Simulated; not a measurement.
# The potential across four layers of 1T-PtS₂

Four layers of 1T-PtS₂ between vacuum on both sides (PBE-D3(BJ), 18 × 18 k-points in the plane). The curve is the electrostatic potential energy of an electron, averaged over planes parallel to the surface; zero is the valence edge.

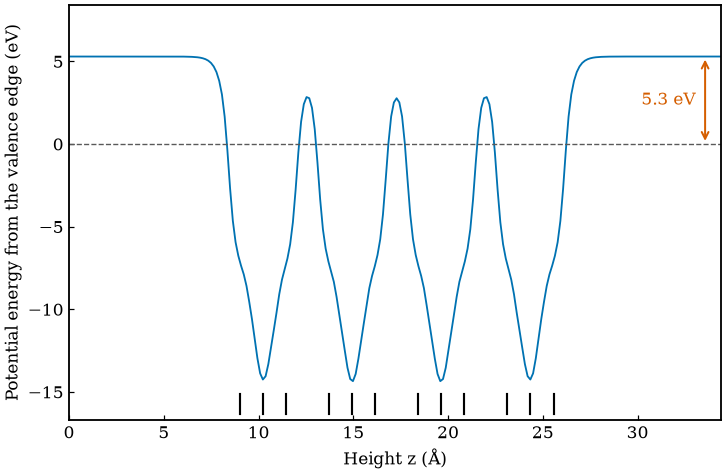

Away from the layers the potential is flat, and its height above the valence edge is the ionisation energy: 5.3 eV on both faces. The ticks at the foot mark the 12 atomic layers, 16.6 Å from the first to the last. Near the atoms the curve depends on how their cores are smoothed; only its flat parts count here. PBE puts the valence edge too high as a rule, so measured ionisation energies tend to be larger.

Values given without a source come from calculations.

Measured cost: 58 s on 4 threads of Arm Neoverse V2, shared host (SCF, bands and DOS, PBE-D3(BJ), PtS2, 12 atoms, k-mesh 18×18×1, cutoff 420 eV).
